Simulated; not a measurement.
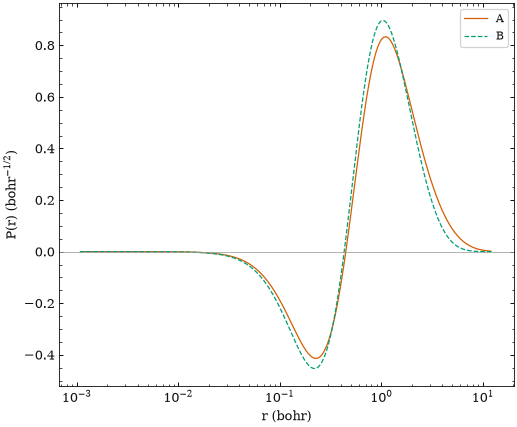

Two nuclei with the same 46 electrons, [Kr] 4d10, were computed: Ag⁺; Pd. All numbers are computed, not measured: scalar-relativistic Kohn-Sham, exchange-only LDA, spin-unpolarised, spherical densities, finite nucleus (the in-house radial solver).

The plot shows P(r) = r R(r) of the 4d orbital in both runs (large components where relativistic).

Question: Which curve belongs to which run?

Answer: A is Pd (⟨r⟩ = 1.61 bohr, eigenvalue −3.18 eV); B is Ag⁺ (⟨r⟩ = 1.40 bohr, eigenvalue −14.5 eV). The larger nuclear charge pulls the orbital in.

Run times: of two timed runs behind this, the shorter took 4.6 s of wall time and the longer 7.3 s, on one thread (processor not recorded).
